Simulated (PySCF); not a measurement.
C4H8BNO (SMILES C=C/C=C/OBN)

```xyz
15

C    -3.4112   -0.2989   -0.6306
C    -2.3180    0.3120   -0.1835
C    -0.9953   -0.2558   -0.2621
C     0.0944    0.3701    0.1901
O     1.3259   -0.1836    0.1051
B     2.4651    0.3933    0.5370
N     3.7242   -0.3294    0.3768
H    -3.3655   -1.2742   -1.0862
H    -4.3858    0.1513   -0.5576
H    -2.3885    1.2918    0.2706
H    -0.8971   -1.2342   -0.7108
H     0.0453    1.3543    0.6482
H     2.4540    1.4647    1.0374
H     3.9291   -0.5410   -0.5920
H     3.7234   -1.2204    0.8577
```

Geometry: GFN2-xTB.

These are results of PBE0/pcSseg-1, SCF density, gas phase, non-relativistic in PySCF, not measurements.

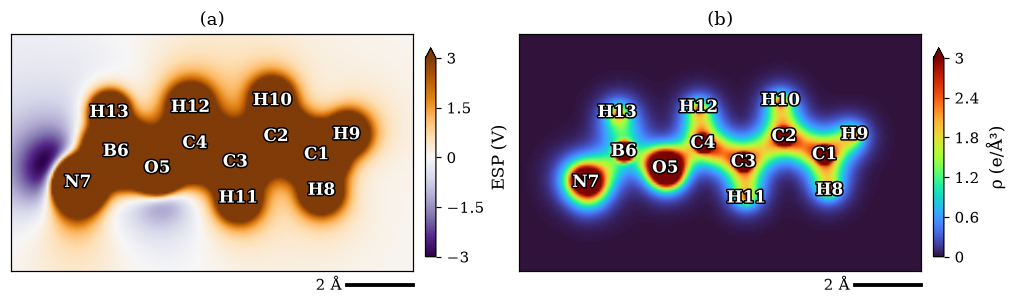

Figure 1. (a) electrostatic potential; (b) total electron density on the plane of atoms O5, B6 and H13.

Read the bonding off the picture.

The section cuts through C, O, B, N and H sites. C–C (1.33 Å): ρ is about 2.3 e/Å³ halfway. B–O (1.35 Å): ρ at the midpoint is about 2.2 e/Å³. C–O (1.35 Å): ρ is about 2.3 e/Å³ halfway, with its minimum of 2 e/Å³ about 0.5 Å from C. B–N (1.46 Å): ρ at the midpoint is about 1.8 e/Å³. C–C (1.44 Å): ρ at the midpoint is about 1.9 e/Å³. In this plane, outside the dense part of the molecule, the potential is most negative (−3.0 V) near N7.

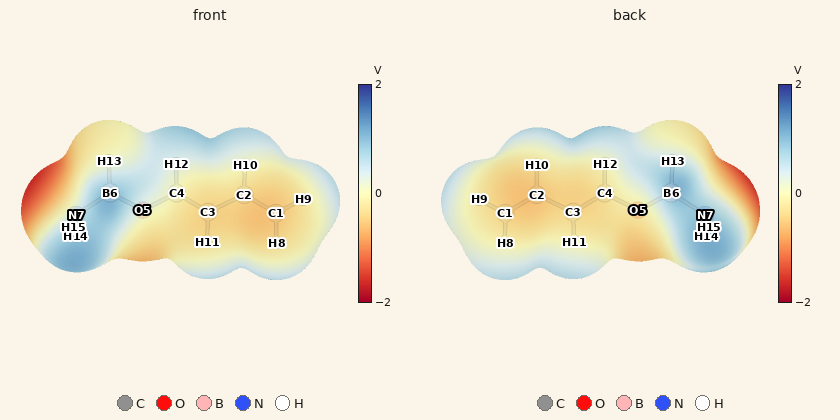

Figure 2. The molecular electrostatic potential painted on the density surface at 0.001 e/bohr³, seen from the front and from behind; red is negative and blue positive.

Which sites attract a positive test charge, and which a negative one?

A positive charge is drawn to the negative regions and a negative charge to the positive ones. The most negative region (about −1.6 V) lies over N7, the most positive (about +1.1 V) over B6, H14 and H15. N7 is a likely acceptor of a hydrogen bond.

How polar is the molecule by this calculation?

Its dipole moment is 1.05 D.

The PBE0/pcSseg-1 NMR shielding run behind this (15 atoms in its input) took 30 s of wall time on one thread of Intel Xeon Platinum 8259CL, with a peak memory of 0.75 GiB. The host was shared with other jobs.
